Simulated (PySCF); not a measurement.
Input file:

```
{"job": {"kind": "nmr", "xc": "PBE0", "basis": "pcSseg-1"}, "charge": 0, "multiplicity": 1}
C      2.312958    -1.152009     0.024031
O      0.966392    -1.053840    -0.410444
P      0.002074     0.025979     0.271965
O      0.113778     0.158232     1.740543
O     -1.431566    -0.400122    -0.296678
C     -2.133235    -1.471110     0.312145
O      0.314526     1.343791    -0.578308
C     -0.203653     2.590831    -0.145514
H      2.927582    -0.369675    -0.448606
H      2.377559    -1.056056     1.118723
H      2.685745    -2.138139    -0.283064
H     -1.738494    -2.437796    -0.038527
H     -3.186470    -1.382458     0.016286
H     -2.052386    -1.418703     1.408954
H     -0.150238     2.677029     0.950733
H      0.406680     3.378263    -0.606498
H     -1.249461     2.705789    -0.471282
```

Run with:

```sh
OMP_NUM_THREADS=1 python probes_run.py task.json out
```

Geometry: PBE0-D3(BJ)/def2-SVP.

Method: PySCF, PBE0/pcSseg-1, SCF density, gas phase, non-relativistic.

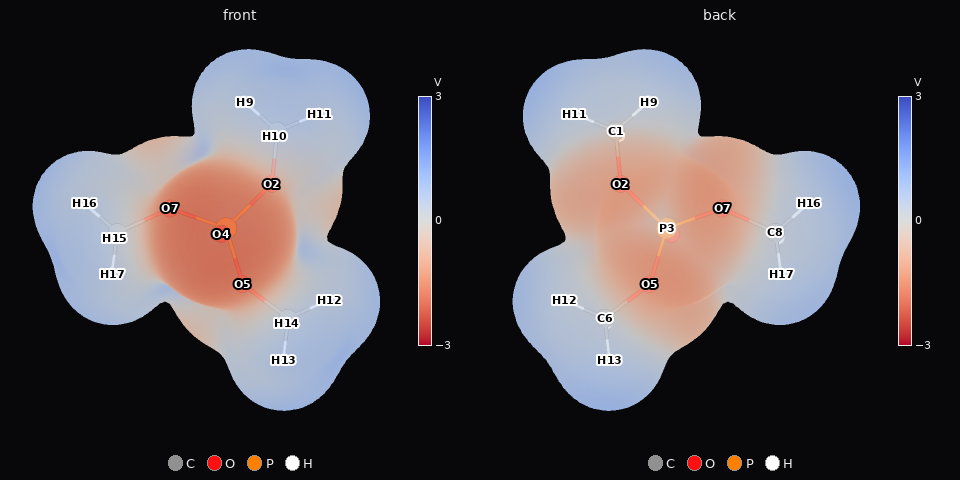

C$_{3}$H$_{9}$O$_{4}$P (SMILES COP(=O)(OC)OC). The electrostatic potential painted on the density surface at 0.002 e/bohr³, seen from the front and from behind; red is negative and blue positive.

### Where is the surface potential most negative and most positive?

The most negative region (about −2.0 V) lies over O4, the most positive (about +0.9 V) over the C and H atoms. O4 is a likely acceptor of a hydrogen bond.

Cost: the PBE0/pcSseg-1 NMR shielding run behind this (17 atoms in its input) needed 42 s on one thread of Arm Neoverse V1, with a peak memory of 1.1 GiB. The host was shared, so the time is rough.
